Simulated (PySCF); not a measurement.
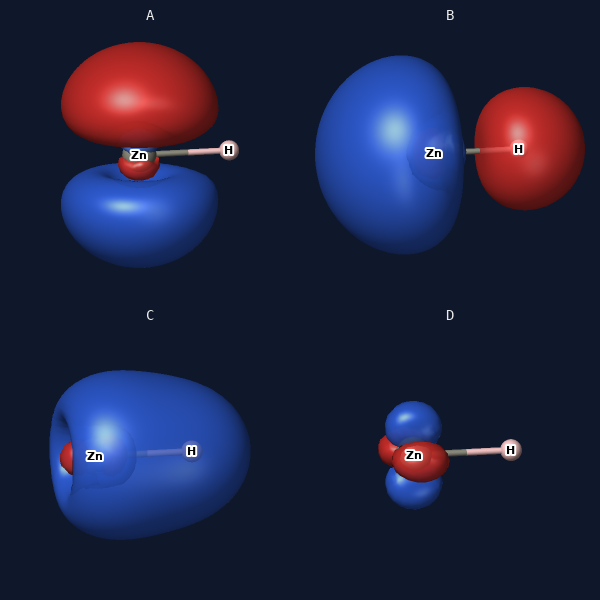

ZnH (charge +1). Four frontier orbitals, each drawn at the value that holds 80 % of its norm (blue and red are the two phases), in no order; of a degenerate pair one member is drawn.

Level of theory: PBE0/pcseg-1, non-relativistic, at a bond length of 1.538 Å (PySCF).

Q: Name the orbitals and rank them from lowest to highest energy.

A: Orbital D: δ, occupied, −22.73 eV; almost wholly on Zn.
Orbital C: σ, occupied, −16.53 eV; shared between the atoms (Zn 60 %, H 40 %).
Orbital B: σ, empty, −10.12 eV; mainly on Zn (75 %).
Orbital A: π, empty, −5.28 eV; mainly on Zn (100 %).
